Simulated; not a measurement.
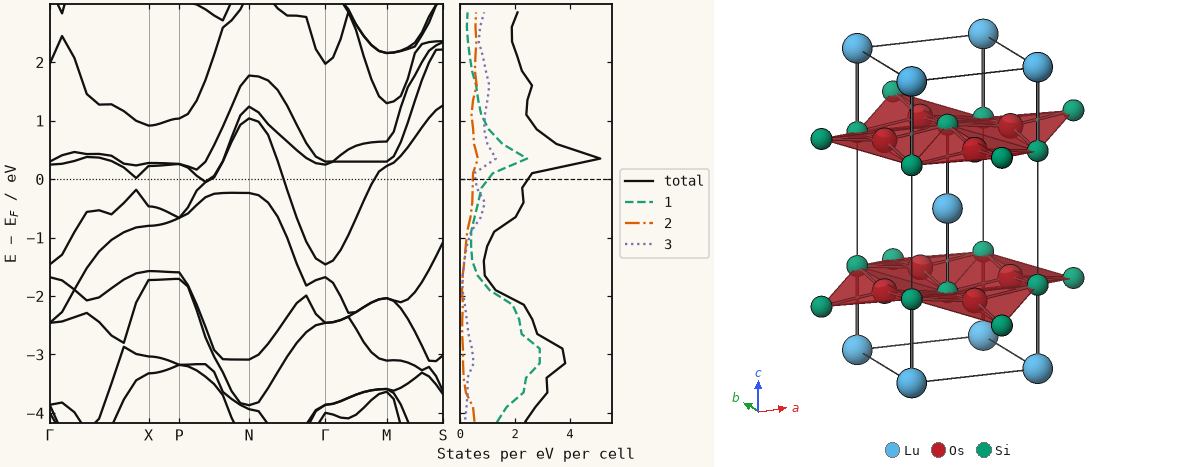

Band structure and density of states, beside the structure. Energies are counted from the Fermi level. The path runs straight from each named point to the next. The partial curves are projected on Löwdin-orthogonalised atomic shells.

The material is LuSi$_{2}$Os$_{2}$, space group I4/mmm, 5 atoms in the cell; a = 4.12 Å, b = 4.12 Å, c = 5.52 Å, α = 68.10°, β = 68.10°, γ = 90.00°.

DFT with r2SCAN, PAW plane waves, no spin polarisation, 9×9×7 k mesh, 500 eV cutoff, Fermi-Dirac smearing of 0.1 eV.

### The numbered curves are projections. Which is which? The candidates: Lu 5d, Os 5d, Si 3p.

1 is Os 5d; 2 is Si 3p; 3 is Lu 5d.

### Metal, semiconductor or insulator?

A metal: bands cross the Fermi level along this path.

The structure was built from a prototype or by substitution, so it need not be a known phase. The atoms aren't at rest in this cell (largest force 6.7 eV/Å), so the relaxed material can differ. The cell is at 74 GPa in this functional. Spin-orbit coupling is left out, which matters for Os and Lu.

Time and hardware: the run behind this (5 atoms in its input) took 99 s of wall time on one thread (processor not recorded). The program was a development build.
